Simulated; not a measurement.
# KSrH3 (model cell, started as cubic perovskite with Sr in the octahedra): a soft mode frozen in

Aim: this structure of KSrH3 (model cell, started as cubic perovskite with Sr in the octahedra) is to be tested for unstable modes, and one is followed downhill.

Main program and level: unnamed code; DFT PBEsol, scalar-relativistic, plane waves, PAW; PAW set soft_1.

The structure was built from a prototype and need not be the compound's stable phase.

### 1. The starting structure

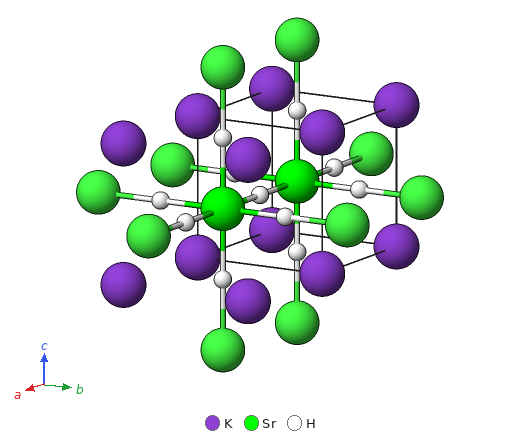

Start, viewed from a free direction; potassium purple, strontium green, hydrogen white. 2×1×1 cells are drawn. Some periodic images of atoms are drawn too.

### 2. Response at finite wavevector

The cell comes from relaxations at this level that are not shown. Stability and thermal properties need the whole zone. Linear response on a 2×2×2 q mesh gives force constants as far as a supercell of that size would, and the tensors from the zone-centre run are typed in so that the long-range dipole term is interpolated apart.

Input file input.yaml:

```yaml
crystal:
  lattice:
    - [4.7212170871, 0.0, 0.0]
    - [0.0, 4.7212170871, 0.0]
    - [0.0, 0.0, 4.7212170871]
  atoms:
    - { symbol: K, position: [0.0, 0.0, 0.0] }
    - { symbol: Sr, position: [0.5, 0.5, 0.5] }
    - { symbol: H, position: [0.5, 0.5, 0.0] }
    - { symbol: H, position: [0.5, 0.0, 0.5] }
    - { symbol: H, position: [0.0, 0.5, 0.5] }
kpoints:
  mp_grid: { grid: [4, 4, 4] }
hamiltonian:
  xc: pbesol
  pseudopotentials: { kind: paw, paw: { folder: soft_1 }, xc_functional: pbe }
scf:
  occupations: { method: fixed }
output:
  eigenvalues: true
phonons:
  method: dfpt
  qmesh: [2, 2, 2]
  temperatures: { t_max: 1000, t_step: 50 }
  qpath:
    path:
      - [[0.0, 0.0, 0.0], [0.0, 0.5, 0.0], [0.5, 0.5, 0.0], [0.0, 0.0, 0.0], [0.5, 0.5, 0.5], [0.0, 0.5, 0.0]]
      - [[0.5, 0.5, 0.5], [0.5, 0.5, 0.0]]
    npoints: 10
  non_analytic_term:
    high_frequency_dielectric_tensor: [[3.1492, 0.0, 0.0], [0.0, 3.1492, 0.0], [0.0, 0.0, 3.1492]]
    born_effective_charges:
      - { species: K, tensor: [[1.1875, 0.0, 0.0], [0.0, 1.1875, 0.0], [0.0, 0.0, 1.1875]] }
      - { species: Sr, tensor: [[1.7231, 0.0, 0.0], [0.0, 1.7231, 0.0], [0.0, 0.0, 1.7231]] }
      - { species: H, tensor: [[-0.9111, 0.0, 0.0], [0.0, -0.9111, 0.0], [0.0, 0.0, -1.0884]] }
      - { species: H, tensor: [[-0.9111, 0.0, 0.0], [0.0, -1.0884, 0.0], [0.0, 0.0, -0.9111]] }
      - { species: H, tensor: [[-1.0884, 0.0, 0.0], [0.0, -0.9111, 0.0], [0.0, 0.0, -0.9111]] }
    source: "zone-centre run at this cell"
```

The run is started by

```bash
$ dft run input.yaml --threads 4 --pin off --max-ram 16384MiB --backend cpu --events-out ev --progress --plain --runs-dir out
```

Numbers of over 12 decimals in the logs are rounded to 6 here.

The program printed:

```text
Engine: dft, aarch64-unknown-linux-gnu
Pseudopotentials: kind: paw
Pseudopotential: K, paw, valence charge 9, recommended cutoff 420 eV (normal), soft_1/K.paw
Pseudopotential: Sr, paw, valence charge 10, recommended cutoff 420 eV (normal), soft_1/Sr.paw
Pseudopotential: H, paw, valence charge 1, recommended cutoff 420 eV (normal), soft_1/H.paw
Functional definition: PBEsol
  exchange = pbesol_x
  correlation = pbesol_c
Crystal: 5 atoms, lattice volume = 105.235 Å³
Basis set: ecut = 420 eV, 2103 PW (Γ), exchange–correlation on 64×64×64 points (8 copies of the dense FFT grid, shifted against one another)
Bands: 16, of which v1, the nominal top of the filled ones, is band 11 counted from 1 (10 counted from 0)
Symmetry: 48 space group operations
k-points: 10 of 64
Non-local potential: K, projectors of the file, l = 0: 3, l = 1: 2, l = 2: 2
Non-local potential: Sr, projectors of the file, l = 0: 3, l = 1: 2, l = 2: 2
Non-local potential: H, projectors of the file, l = 0: 2, l = 1: 1
PAW form: soft (Blöchl's): semilocal exchange-correlation on the pseudo side does not see the compensation charge
PAW frozen core: K, regenerated for the run's functional, and the local potential with it (the file was generated under x = pbe(κ = 0.804, μ = 0.219515), c = pbe(β = 0.066725))
PAW frozen core: Sr, regenerated for the run's functional, and the local potential with it (the file was generated under x = pbe(κ = 0.804, μ = 0.219515), c = pbe(β = 0.066725))
PAW one-centre angular grid: K, 110 points (default); XC on 64 Gauss nodes
PAW one-centre angular grid: Sr, 110 points (default); XC on 64 Gauss nodes
PAW one-centre angular grid: H, 110 points (default); XC on 64 Gauss nodes
Initial density: superposition of atomic densities (chi_scale 0.1, normalization cell, long waves kept (reshape's long-wave potential 0.01 eV rms))
Initial wavefunctions: pseudopotential atomic-orbital guess
Functional: x = pbesol(κ = 0.804, μ = 0.123457), c = pbesol(β = 0.046)
SCF iter   1: F=—  HF=-5057.807194 eV  |F-HF|=—  |Δ(HF+E_count)|=         —  Δρ=4.70e-2  dr2=3.20e0  ethr=3.10e-3  ⟨swp⟩=6.1  Hψ=843  notcnv=0  defer=12
preconditioner: auto → Resta (q_TF=auto, 2.102 Å⁻¹)  ε∞=2.1  [insulator: Δε(μ)=3.623 eV  Ē_g=14.570 eV  n_scr=18 (ndim 8)  ℏωp=15.4 eV  f_vac=0.000  ε∞_Penn≈2.1]
SCF iter   2: F=—  HF=-5056.855991 eV  |F-HF|=—  |Δ(HF+E_count)|=   9.51e-1  Δρ=1.70e-2  dr2=5.70e-1  ethr=3.10e-3  ⟨swp⟩=2.4  Hψ=308  notcnv=0  defer=22
SCF iter   3: F=—  HF=-5056.696863 eV  |F-HF|=—  |Δ(HF+E_count)|=   1.59e-1  Δρ=3.71e-3  dr2=1.38e-2  ethr=2.59e-3  ⟨swp⟩=2.8  Hψ=229  notcnv=0  defer=23
SCF iter   4: F=—  HF=-5056.700433 eV  |F-HF|=—  |Δ(HF+E_count)|=   3.57e-3  Δρ=3.87e-4  dr2=3.09e-4  ethr=6.28e-5  ⟨swp⟩=3.4  Hψ=239  notcnv=0  defer=23
SCF iter   5: F=—  HF=-5056.700583 eV  |F-HF|=—  |Δ(HF+E_count)|=   1.50e-4  Δρ=9.76e-5  dr2=5.92e-6  ethr=1.41e-6  ⟨swp⟩=2.5  Hψ=271  notcnv=0  defer=24
SCF iter   6: F=—  HF=-5056.700587 eV  |F-HF|=—  |Δ(HF+E_count)|=   3.96e-6  Δρ=1.79e-5  dr2=2.52e-7  ethr=2.69e-8  ⟨swp⟩=2.1  Hψ=256  notcnv=0  defer=22
SCF iter   7: F=—  HF=-5056.700584 eV  |F-HF|=—  |Δ(HF+E_count)|=   2.96e-6  Δρ=1.92e-6  dr2=5.31e-9  ethr=1.15e-9  ⟨swp⟩=2.0  Hψ=254  notcnv=0  defer=19
SCF iter   8: F=—  HF=-5056.700584 eV  |F-HF|=—  |Δ(HF+E_count)|=   4.26e-9  Δρ=3.54e-7  dr2=1.36e-10  ethr=2.41e-11  ⟨swp⟩=2.2  Hψ=260  notcnv=0  defer=19
SCF iter   9: F=-5056.700584 eV  HF=-5056.700584 eV  |F-HF|=1.82e-12  |Δ(HF+E_count)|=  2.72e-10  Δρ=6.08e-8  dr2=3.84e-12  ethr=1.00e-12  ⟨swp⟩=15.8  Hψ=1411  notcnv=0
SCF 1 converged in 9 iterations: F = -5056.700584 eV  dr2 = 3.84e-12
  greatest PAW one-centre occupation: 0.987 electrons in one spin orbital (limit 2), on the Sr atom at site 1 (counted from 0), in its partial waves of l = 0
NSCF: frozen V_eff on 10 k-points
NSCF: frozen V_eff on 27 k-points
DFPT response loops at q = (0, 0, 0) (fractional): preconditioner auto → none (the input reference at scf.mixing.eps_inf says where Resta's filter doesn't serve); β = 0.50; Broyden in place of MSR1
NSCF: frozen V_eff on 54 k-points
DFPT response loops at q = (0, 0, -0.5) (fractional): preconditioner auto → Resta (q_TF=auto, 2.102 Å⁻¹)  ε∞=4.9 (no band partly filled); β = 1.00, the filter's whole step (`scf.mixing.beta` (0.50) is not read by the response loops at its default; to damp them type it under 1.00, their step now; it binds the ground state too); Broyden in place of MSR1
NSCF: frozen V_eff on 54 k-points
DFPT response loops at q = (0, -0.5, -0.5) (fractional): mixed as the last ones told, above
NSCF: frozen V_eff on 54 k-points
DFPT response loops at q = (-0.5, -0.5, -0.5) (fractional): mixed as the last ones told, above
SCF converged after 9 iterations
Free energy (F): -5056.700584 eV
Harris-Foulkes:  -5056.700584 eV  (|F-HF|=1.82e-12)
Internal energy: -5056.700584 eV  (E = F + TS)
E sigma→0 (E₀):  -5056.700584 eV
Fermi energy:    1.761709 eV
--- Per-component energies (eV) ---
  E_band       = -257.269241
  E_kinetic    = 525.715024
  E_local      = -1430.003140  (includes V_loc(G=0)·N_el)
  E_nonlocal   = 249.913890
  E_hartree    = 412.329186
  E_xc         = -332.909073
  E_vxc        = -352.562312  (∫ρ·V_xc dr)
  E_paw        = -3403.635335  (= ΣΔE_a)
  E_vpaw       = -74.988354  (= ΣTr[D̂ρ^β])
  E_aug_tail   = -0.002737  (compensation charges beyond the density's cutoff)
  E_ewald      = -1078.350632
  E_core_change = 0.242233  (= ΣΔE_core)
  E_smearing   = -0.000000  (= −TS)
  E_closure    = 0.000000  (closes the sum)
  Σ components = -5056.700584   (vs F -5056.700584, Δ=0.00e0)
--- Band table (eV; the first three rows and the last of 10) ---
  k-point 0: bands = [... 7 lower, -11.1509, -0.9675, 1.0192, 1.0192, 8.0876, 8.0876, 8.0876, 8.5434, ... 1 higher]
  k-point 1: bands = [... 7 lower, -11.1513, -0.5702, 1.1063, 1.1643, 7.0747, 7.5041, 7.5041, 7.8796, ... 1 higher]
  k-point 2: bands = [... 7 lower, -11.1517, -0.0571, 1.1933, 1.1997, 6.9701, 7.1325, 7.1325, 7.2774, ... 1 higher]
  k-point 9: bands = [... 7 lower, -11.1834, 1.7617, 1.7617, 1.7617, 5.2404, 5.2404, 5.2404, 7.7093, ... 1 higher]
--- Phonons (Γ-DFPT): 4 representative perturbations + reference (Σ response iterations 14) ---
  ASR residual: 1.878e-4 → 0.000e0 eV/Å²; symmetrization residual: 3.652e-7 eV/Å²
  ASR residual per site (eV/Å²): 5.03e-5 1.88e-4 1.94e-5 1.94e-5 1.94e-5
  Γ frequencies (cm⁻¹): -178.36 -178.36 -178.36 -116.24 -116.24 -116.24 0.00 0.00 0.00 218.03 218.03 218.03 1148.75 1148.75 1148.75
--- Phonons (arbitrary-q DFPT): 4 irreducible q on the 2×2×2 mesh ---
  q = [0.0000, 0.0000, 0.0000] (star 1, of the zone-centre solve; hermiticity 1.29e-7, symmetrization 2.06e-13): -178.36 -178.36 -178.36 -116.24 -116.24 -116.24 -0.00 -0.00 -0.00 218.03 218.03 218.03 1148.75 1148.75 1148.75
  q = [0.0000, 0.0000, -0.5000] (star 3, 9 solved perturbations in 216 linear systems a pass and spin channel, the states on 27 of 64 k-point pairs; hermiticity 1.06e-7, symmetrization 2.22e-9): -109.31 -109.31 -55.65 -55.65 95.81 116.67 123.08 123.08 159.26 240.98 240.98 549.14 1147.81 1147.81 1264.10
  q = [0.0000, -0.5000, -0.5000] (star 3, 9 solved perturbations in 216 linear systems a pass and spin channel, the states on 27 of 64 k-point pairs; hermiticity 1.34e-7, symmetrization 3.09e-9): -345.46 -96.86 -96.86 41.36 72.85 115.37 115.37 234.88 234.88 340.08 340.08 575.87 1146.85 1189.42 1287.19
  q = [-0.5000, -0.5000, -0.5000] (star 1, 4 solved perturbations in 81 linear systems a pass and spin channel, the states on 27 of 64 k-point pairs; hermiticity 7.64e-8, symmetrization 1.84e-9): -353.77 -353.77 -353.77 -52.01 -52.01 -52.01 140.52 140.52 140.52 528.93 528.93 528.93 1188.88 1188.88 1303.22
  sum rule: each row above includes the acoustic sum rule's correction from the zone centre's row sums; it moved no ω² by more than (2.29 cm⁻¹)²
  mesh force constants: q→R imaginary residual 8.07e-18; ASR residual 1.878e-4 → 0.000e0 eV/Å²; symmetrization residual 3.553e-15 eV/Å²
  interpolated dispersion: 63 rows × 15 modes
  density of states and harmonic sums: on the 14×14×14 q-mesh, interpolated from the force constants of a 2×2×2 supercell (with the dipole–dipole term of supplied tensors)
  largest difference from the sums on the solved wave vectors: F 4.00e-2 eV, S 6.19e-5 and C_V 3.22e-5 eV/K
  zero-point energy: 0.328098 eV/cell   skipped modes (ω ≤ 0): 564, of them read as no rigid motion or as one in doubt: 561 (4.667e0 modes/cell left out, lowest -353.77 cm⁻¹)   left out of the sums: 3.11e-1 of the cell's modes: C_V's classical limit lies that fraction below 3 k_B per atom; for a crystal, a wire or a layer, F and S can be off by more, and a phonons.interpolated_qmesh denser along its periods is the remedy for the sampling
```

Wall time 28 s (4 threads of Arm Neoverse V1, shared host); peak memory 0.52 GiB.

A gap read on the k-mesh alone can miss the band edges.

This step gave:

* gap on the k-mesh: 2.524 eV
* volume per atom: 21.05 Å³
* sum-rule residual before enforcement: 1.88e-4 eV/Å²
* lowest frequency on the path: -353.8 cm⁻¹
* point group: m-3m
* highest frequency on the path or at a solved wavevector: 1303 cm⁻¹
* highest optical mode at the zone centre (no LO-TO term): 1149 cm⁻¹
* lowest optical zone-centre mode: -178.4 cm⁻¹
* lowest mode on the q mesh (acoustic modes at Γ apart): -353.8 cm⁻¹

Frequencies (cm⁻¹) solved at each irreducible wavevector; negative means imaginary. Frequencies by wavevector, by row:

```csv
q in reciprocal lattice units,star,mode 1,mode 2,mode 3,mode 4,mode 13,mode 14,mode 15
0 0 0,1,-178.4,-178.4,-178.4,-116.2,1149,1149,1149
0 0 -0.5,3,-109.3,-109.3,-55.6,-55.6,1148,1148,1264
0 -0.5 -0.5,3,-345.5,-96.9,-96.9,41.4,1147,1189,1287
-0.5 -0.5 -0.5,1,-353.8,-353.8,-353.8,-52,1189,1189,1303
```

Interpolated from a 2×2×2 q mesh, with the LO-TO term (at Γ the limit along the path; where Γ stands inside the path, tables give the limit on arrival). The phonon branches at the labelled points (cm⁻¹):

```csv
point,branch 1,branch 2,branch 3,branch 4,branch 12,branch 13,branch 14,branch 15
Γ,-178,-178,-178,-116,514,1149,1149,1229
X,-109,-109,-56,-56,549,1148,1148,1264
M,-346,-97,-97,41,576,1147,1189,1287
Γ,-178,-178,-178,-116,514,1149,1149,1229
R,-354,-354,-354,-52,529,1189,1189,1303
X,-109,-109,-56,-56,549,1148,1148,1264
jump to R,-354,-354,-354,-52,529,1189,1189,1303
M,-346,-97,-97,41,576,1147,1189,1287
```

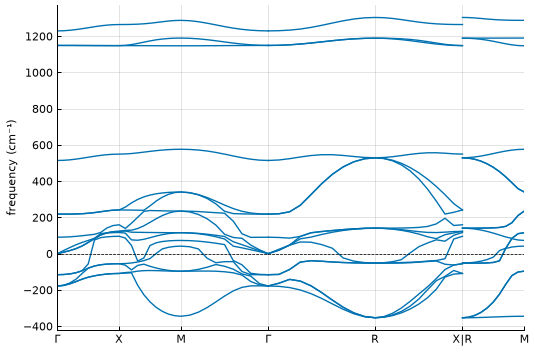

Phonon branches along the path.

Symmetry leaves 4 wavevectors to solve. The lowest mode among them, the acoustic zeros apart, lies at q = (-0.5, -0.5, -0.5) and is imaginary, 353.8i cm⁻¹, so the energy falls along it.

### 3. The mode frozen in, largest atomic shift 0 Å

The mode followed lies at q = (0, -0.5, -0.5) with frequency 345.5i cm⁻¹, one of the unstable modes though not the softest. At small amplitude the distorted cell has space group no. 127 by a symmetry search on the positions. The undistorted cell that holds it gives the zero of energy on the same k mesh.

System of this step: KSrH3 (model cell, started as cubic perovskite with Sr in the octahedra). Symmetry: Pm-3m, No. 221, cubic system. Conventional cell: a = 4.721 Å, b = 4.721 Å, c = 4.721 Å, α = 90.00°, β = 90.00°, γ = 90.00°. Nearest to K lie 12 H at 3.34 Å. Nearest to Sr lie 6 H at 2.36 Å. Nearest to H lie 2 Sr at 2.36 Å. H has 2 Sr at 2.36 Å nearest. Farther neighbours are not listed.

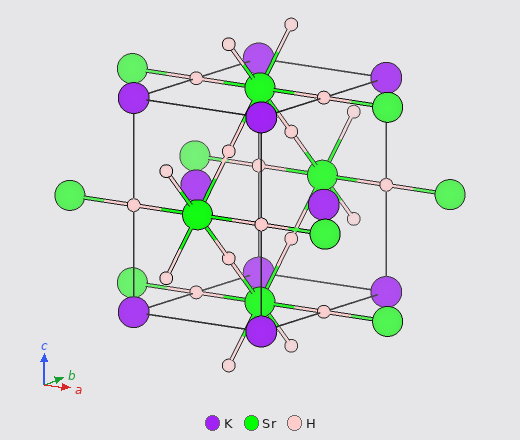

The cell of this step (potassium purple, strontium green, hydrogen pink). Some periodic images of atoms are drawn too.

Input file input.yaml:

```yaml
crystal:
  lattice:
    - [-4.7212170871, 0.0, 0.0]
    - [0.0, -4.7212170871, -4.7212170871]
    - [0.0, -4.7212170871, 4.7212170871]
  atoms:
    - { symbol: K, position: [0.0, 0.5, 0.5] }
    - { symbol: K, position: [0.0, 1.0, 0.0] }
    - { symbol: Sr, position: [0.5, 0.0, 0.5] }
    - { symbol: Sr, position: [0.5, 0.5, 0.0] }
    - { symbol: H, position: [0.5, 0.75, 0.75] }
    - { symbol: H, position: [0.5, 0.25, 0.25] }
    - { symbol: H, position: [0.5, 0.75, 0.25] }
    - { symbol: H, position: [0.5, 0.25, 0.75] }
    - { symbol: H, position: [0.0, 0.0, 0.5] }
    - { symbol: H, position: [0.0, 0.5, 0.0] }
kpoints:
  mp_grid: { grid: [4, 4, 4] }
hamiltonian:
  xc: pbesol
  pseudopotentials: { kind: paw, paw: { folder: soft_1 }, xc_functional: pbe }
scf:
  occupations: { method: gaussian, width: 0.02 }
output:
  forces: true
  stress: true
  eigenvalues: true
```

The program printed:

```text
[...]
Crystal: 10 atoms, lattice volume = 210.471 Å³
Basis set: ecut = 420 eV, 4151 PW (Γ), exchange–correlation on 64×90×90 points (8 copies of the dense FFT grid, shifted against one another)
Bands: 32, of which v1, the nominal top of the filled ones, is band 22 counted from 1 (21 counted from 0)
Symmetry: 32 space group operations
[...]
k-points: 18 of 64
[...]
k-point 0: bands = [... 18 lower, 1.0194, 1.0197, 1.6851, 1.6851, 4.2855, 6.6922, 6.6922, 7.6729, ... 4 higher]
  k-point 1: bands = [... 18 lower, 1.0785, 1.1078, 1.4407, 1.5763, 4.7211, 6.8420, 6.8718, 7.0912, ... 4 higher]
  k-point 2: bands = [... 18 lower, 1.2089, 1.2089, 1.3317, 1.3317, 5.7264, 5.7264, 7.2583, 7.2583, ... 4 higher]
  k-point 17: bands = [... 18 lower, 1.6847, 1.6847, 1.6851, 1.6851, 4.2854, 4.2854, 6.6922, 6.6922, ... 4 higher]
[key lines of the parts left out:]
SCF converged after 7 iterations
Free energy (F): -10113.401576 eV
Fermi energy:    3.023747 eV
P = ⅓ Tr σ = -0.0078 GPa (-0.078 kbar)
```

The job ended after 2.2 s (4 threads; peak memory 0.52 GiB).

This step gave:

```yaml
pressure: -0.007849 GPa
gap_on_the_k_mesh: 2.523 eV
energy_from_the_undistorted_cell: 0 meV/atom
```

At this level the gap is 2.52 eV on the k-mesh of the self-consistent run, which can miss the band edges.

### 4. The mode frozen in, largest atomic shift 0.6 Å

The atoms are moved along the unstable eigenvector, the largest shift by 0.6 Å, with the cell fixed.

input.yaml, the sections that differ from step 3:

```yaml
crystal:
  lattice:
    - [-4.7212170871, 0.0, 0.0]
    - [0.0, -4.7212170871, -4.7212170871]
    - [0.0, -4.7212170871, 4.7212170871]
  atoms:
    - { symbol: K, position: [0.0, 0.5, 0.5] }
    - { symbol: K, position: [0.0, 1.0, 0.0] }
    - { symbol: Sr, position: [0.5, 0.0, 0.5] }
    - { symbol: Sr, position: [0.5, 0.5, 0.0] }
    - { symbol: H, position: [0.5, 0.686457063, 0.686457063] }
    - { symbol: H, position: [0.5, 0.313542937, 0.313542937] }
    - { symbol: H, position: [0.5, 0.813542937, 0.186457063] }
    - { symbol: H, position: [0.5, 0.186457063, 0.813542937] }
    - { symbol: H, position: [0.0, 0.0, 0.5] }
    - { symbol: H, position: [0.0, 0.5, 0.0] }
# kpoints, hamiltonian, scf, output: as in step 3
```

The program printed:

```text
[...]
Crystal: 10 atoms, lattice volume = 210.471 Å³
Basis set: ecut = 420 eV, 4151 PW (Γ), exchange–correlation on 64×90×90 points (8 copies of the dense FFT grid, shifted against one another)
Bands: 32, of which v1, the nominal top of the filled ones, is band 22 counted from 1 (21 counted from 0)
Symmetry: 16 space group operations
[...]
k-points: 18 of 64
[...]
k-point 0: bands = [... 18 lower, 0.8818, 0.9319, 1.7691, 1.7691, 4.5947, 6.6775, 6.6775, 7.6084, ... 5 higher]
  k-point 1: bands = [... 18 lower, 0.9484, 0.9845, 1.5565, 1.6588, 4.9695, 6.8170, 6.8225, 6.8534, ... 5 higher]
  k-point 2: bands = [... 18 lower, 1.0509, 1.0509, 1.4589, 1.4589, 5.7906, 5.7906, 7.2108, 7.2108, ... 5 higher]
  k-point 17: bands = [... 18 lower, 1.5446, 1.5446, 1.6009, 1.6009, 4.2848, 4.2848, 6.2357, 6.2357, ... 5 higher]
[key lines of the parts left out:]
SCF converged after 7 iterations
Free energy (F): -10113.571602 eV
Fermi energy:    3.031231 eV
P = ⅓ Tr σ = -0.5485 GPa (-5.485 kbar)
```

Run time: 2.3 s. Hardware: 4 threads; peak memory 0.53 GiB.

This step gave:

- pressure: -0.5485 GPa
- gap on the k-mesh: 2.507 eV
- energy from the undistorted cell: -17.00 meV/atom

The energy, extrapolated to zero smearing, is -17.00 meV/atom against the undistorted cell.

The run ends at a pressure of -0.55 GPa, with forces up to 0.031 eV/Å.

### 5. Energy along the mode, all amplitudes (two of the runs are shown above)

An imaginary frequency means negative curvature, so the energy should fall and then rise again as anharmonic terms take over.

Numbers from this step:

```yaml
depth_at_the_lowest_point_sampled: 17.00 meV/atom
largest_atomic_shift_at_that_point: 0.6 Å
```

Table of energy from the parent by largest atomic shift:

| largest atomic shift (Å) | energy from the parent (meV/atom) |
| --- | --- |
| 0.000 | 0 |
| 0.040 | -0.141 |
| 0.080 | -0.561 |
| 0.140 | -1.69 |
| 0.220 | -3.99 |
| 0.320 | -7.76 |
| 0.450 | -13.0 |
| 0.600 | -17.0 |

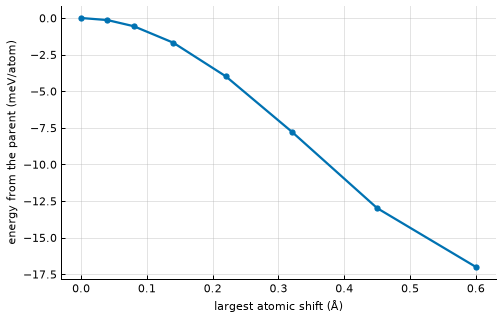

Energy from the parent against largest atomic shift.

Displacement at unit largest shift by atom:

```
atom  x (Å)  y (Å)  z (Å)  size
  K1   0.00   0.00   0.00  0.00
  K2   0.00   0.00   0.00  0.00
 Sr3   0.00   0.00   0.00  0.00
 Sr4   0.00   0.00   0.00  0.00
  H5   0.00   1.00   0.00  1.00
  H6   0.00  -1.00   0.00  1.00
  H7   0.00   0.00  -1.00  1.00
  H8   0.00   0.00   1.00  1.00
  H9   0.00   0.00   0.00  0.00
 H10   0.00   0.00   0.00  0.00
```

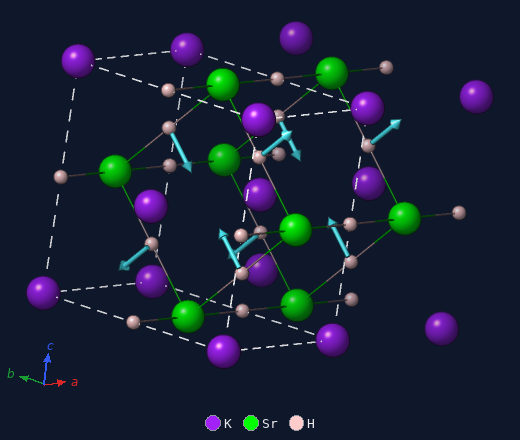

Displacement at unit largest shift as arrows, the longest 1 Å. 2×1×1 cells are drawn. Some periodic images of atoms are drawn too.

The lowest of the steps tried is the last one, at 0.6 Å, 17.0 meV/atom below the parent; the bottom of the well need not coincide with a step.

(Part 1 of 3 ends here.)

[Logs are printed without paths, hosts, clocks, repeated set-up lines and the standing remarks that a program may print on its own settings, such as how far it seeks lower states.]

[Hosts, paths, dates, database ids (printed as entryN), source tags and the programs' standing remarks are cut or masked in the printed files.]
